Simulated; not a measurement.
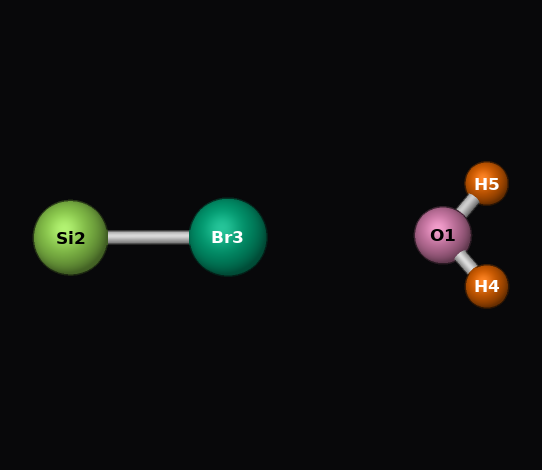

The questions are on Mulliken charges. State: charge +1, singlet. Computed geometry: PBE0-D4/def2-TZVP optimisation. No frequency run is at hand to confirm it as a minimum. Method: RKS PBE0-D4/def2-TZVP.

Give the Mulliken charges atom by atom.

| atom | value (e) |
| --- | --- |
| O1 | −0.69 |
| Si2 | 0.76 |
| Br3 | 0.21 |
| H4 | 0.36 |
| H5 | 0.36 |

Mulliken values depend strongly on the basis set and can even reverse the polarity of a bond.

Run time: the PBE0-D4/def2-TZVP run behind this (5 atoms in its input) needed 15 s (wall time) on 2 threads of Arm Neoverse V2. The host was shared with other jobs. The program was a development build.
